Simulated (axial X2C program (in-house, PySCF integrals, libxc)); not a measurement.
Relativistic diatomic calculation, with input and output: PdSi

System: PdSi, single determinant with M_S = 1 and |Λ| = 1 (not the lowest found).
Method: PBE0, spin-free X2C-1e, Pd dyall-cv3z, Si dyall-v3z (cores contracted) (axial X2C program (in-house, PySCF integrals, libxc)).

Input:
```
{"zs": [46, 14], "q": 0, "bas": ["dyall-cv3z", "dyall-v3z"], "levels": ["PBE0", "HF", "TPSSh"], "cc": true, "r0": 2.36, "thr": -2.0, "nmax": 90, "npts": 10, "nst": 2, "ntry": 6}
```

The line is the task of a batch: nuclear charges, charge, bases, the levels to run, a first guess of the distance and further settings. This report covers PBE0 without spin-orbit coupling. The log is that of the reference distance 2.103 Å, started from orbitals converged before.

Launched within a batch (the task file carries these settings):
```bash
python <driver script> task.json out
```

Log:
```
spin-free X2C-1e  PBE0
basis functions 196  fitting functions 971  grid points 5080
iter        total energy     max residual
   1      -5334.975162788     4.40e-06
   2      -5334.975162789     6.82e-06
converged
one-electron -7683.52956114  Coulomb 2352.34224209  exact exchange -40.78081209  xc functional -125.05654369  nuclear repulsion 162.04951205
```

The points of the curve:

| R (Å) | E (hartree) | dipole (D; origin at the first atom, positive when the second is positive) | highest filled (eV) | lowest empty (eV) |
| --- | --- | --- | --- | --- |
| 1.830 | −5334.931744 | −1.17 | −4.59 | −3.02 |
| 1.914 | −5334.955153 | −1.25 | −4.64 | −3.06 |
| 1.977 | −5334.965847 | −1.29 | −4.68 | −3.07 |
| 2.040 | −5334.972166 | −1.31 | −4.72 | −3.08 |
| 2.103 | −5334.975163 | −1.31 | −4.76 | −3.09 |
| 2.177 | −5334.975554 | −1.29 | −4.82 | −3.09 |
| 2.250 | −5334.973533 | −1.25 | −4.87 | −3.09 |
| 2.345 | −5334.968595 | −1.18 | −4.94 | −3.14 |
| 2.461 | −5334.960446 | −1.06 | −5.03 | −3.21 |

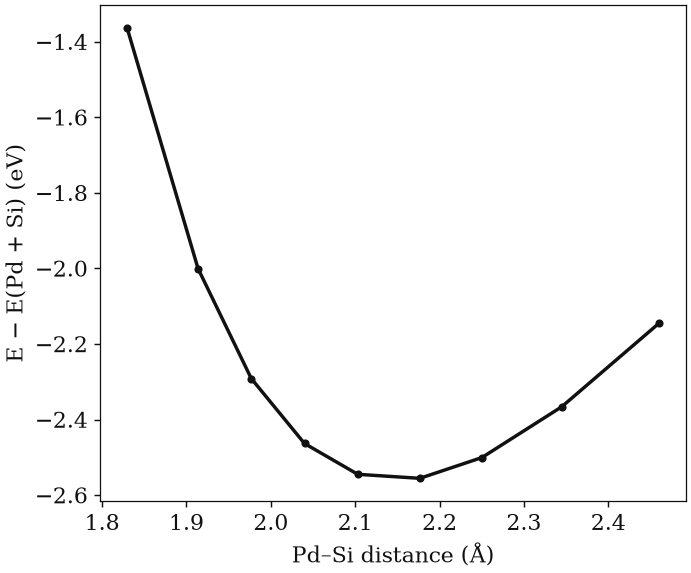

Figure 1. Energy at 9 bond lengths, for one set of occupations held fixed; the line joins the points. A polynomial of degree 6 through 8 points gives rₑ = 2.149 Å, ωₑ = 410.3 cm⁻¹, ωₑxₑ = 1.9 cm⁻¹ and Bₑ = 0.1649 cm⁻¹. The minimum lies 2.56 eV below Pd + Si, each computed as one determinant at the same level.

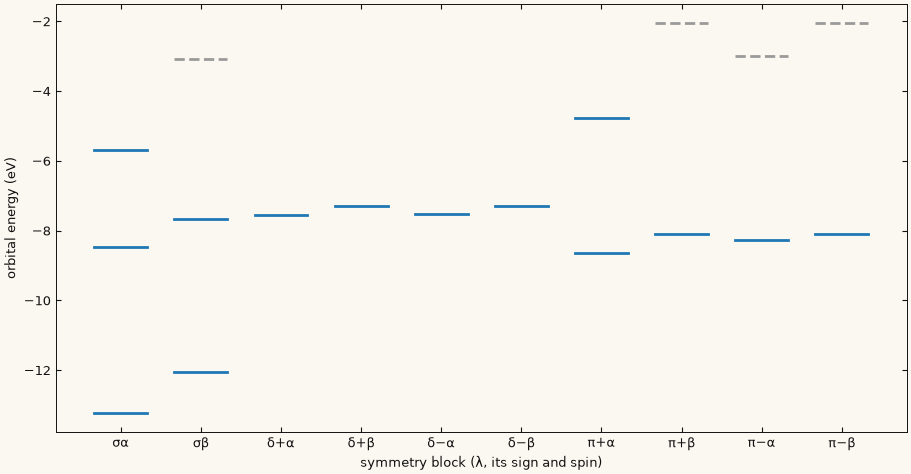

Figure 2. Orbital energies near the frontier at 2.10 Å, filled (solid) and empty (dashed); a label such as π−α means λ = −1 and α spin. The highest filled orbital (π+α; 65 % Si p, 16 % Pd d) lies at −4.76 eV, the lowest empty one (σβ; 47 % Si p, 40 % Pd s) at −3.09 eV.

Summary:

| quantity | value |
| --- | --- |
| outcome | converged |
| bond length rₑ | 2.149 Å |
| ωₑ | 410.3 cm⁻¹ |
| energy at the minimum | −5334.97574 hartree |
| depth below the fragments | 2.56 eV |
| largest ⟨S²⟩ along the curve | 2.03 |
| hardware | 1 thread of Arm Neoverse V1, 24 GiB of memory available, shared host |
| wall time | 4.9 s |

Notes:

To bear in mind: 9 of the 10 points asked for were kept.
